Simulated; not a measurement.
CFNaSi (SMILES F[C]1=[Si+][Na-]1)

Input

```
crystal:
  periodic: [false, false, false]
  atoms:
    - {symbol: C, position_ang: [0.860291, -0.311871, 0.286995]}
    - {symbol: F, position_ang: [0.657368, -1.103887, 1.326824]}
    - {symbol: Na, position_ang: [-1.140090, 1.116454, -0.119714]}
    - {symbol: Si, position_ang: [1.433731, 0.531093, -1.041735]}
basis:
  gaussian: {orbitals: def2-TZVPD}
hamiltonian: {xc: pbe0}
output: {forces: true, orbitals: {seedname: orbitals}}
```

Launched as:

```sh
dft run input.yaml --threads 1 --pin off --max-ram 2610MiB --events-out events.jsonl --progress --plain --runs-dir runs
```

Geometry: B3LYP-D3(BJ)/def2-SVP.

Computed with an electronic-structure code, isolated molecule in a Gaussian basis; Kohn-Sham density functional theory, functional PBE0.

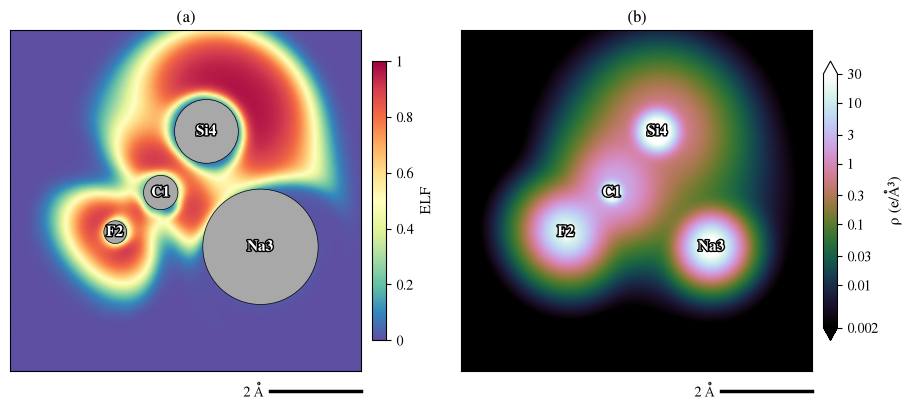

Figure 1. (a) electron localisation function; (b) electron density on the molecular plane. Grey discs cover the atomic cores in the ELF map.

Interpret the plot.

Atoms in the plane: C, F, Na and Si. C–F (1.32 Å): ρ at the midpoint is about 2.4 e/Å³; the ELF peaks at about 0.85 between the atoms, as expected for a polar covalent bond. C–Si (1.67 Å): ρ at the midpoint is about 1 e/Å³; the ELF peaks at about 0.80 between the atoms; a covalent bond. C–Na (2.49 Å): ρ at the midpoint is about 0.2 e/Å³; the ELF peaks at about 0.90 in the valence shell of C, 0.8 Å from its nucleus, and is about 0.45 at the midpoint. Na–Si (2.80 Å): ρ is about 0.18 e/Å³ halfway; the ELF peaks at about 0.55 in the valence shell of Si, 1.2 Å from its nucleus, and is about 0.50 at the midpoint. The ELF also peaks beside F2, away from the bonds: lone-pair regions.

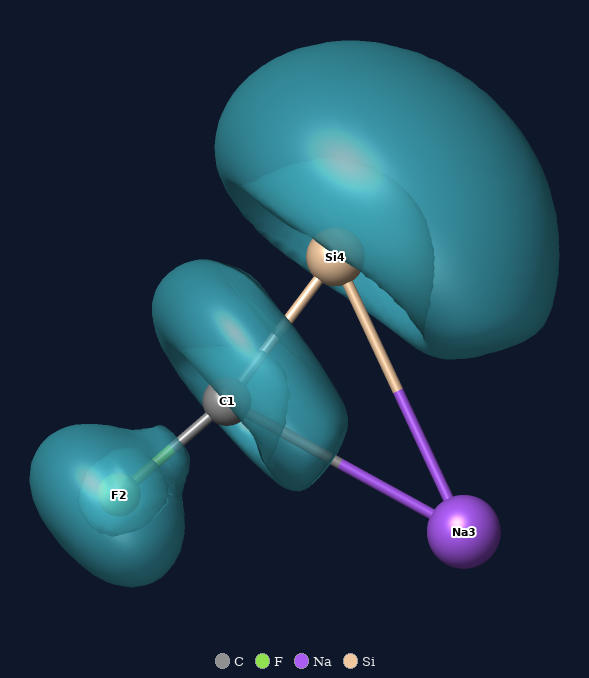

Figure 2. Isosurface of the electron localisation function at 0.75 (cyan), seen across its widest extent. Only the valence region is drawn (cores and ρ < 0.01 e/Å³ removed).

Describe the localisation domains.

The ELF exceeds this value in one region between bonded C–Si atoms (shared pairs), one region on F in which the atom's valence shell and bonds are merged and one lobe on Si, pointing away from the bonds (lone pairs).

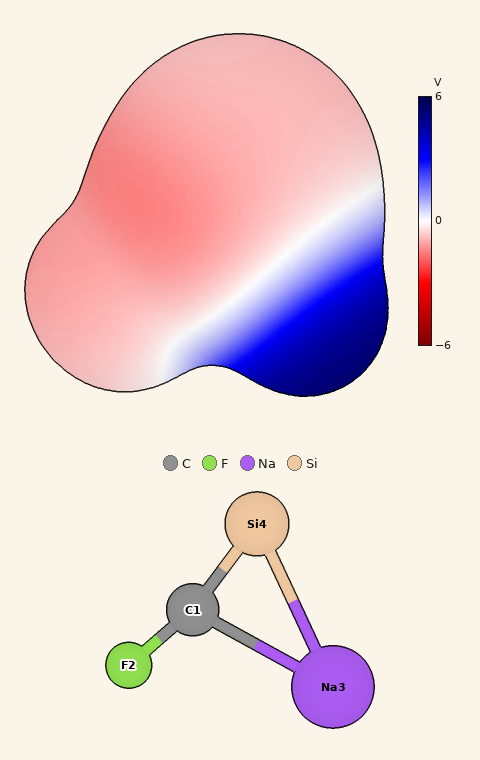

Figure 3. The molecular electrostatic potential painted on the density surface at 0.001 e/bohr³, seen across its widest extent; the colour scale runs from red (negative) to blue (positive). The bare structure is drawn below in the same view.

Describe the electrostatic potential map.

The most negative region (about −1.5 V) lies over C1 and Si4, the most positive (about +5.3 V) over Na3.

How polar is the molecule by this calculation?

Its dipole moment is 7.38 D.

The run behind this (4 atoms in its input) needed 11 s (wall time) on one thread of Intel Xeon at 2.5 GHz (Skylake/Cascade Lake). The host was shared, so the time is rough. The program was a development build.
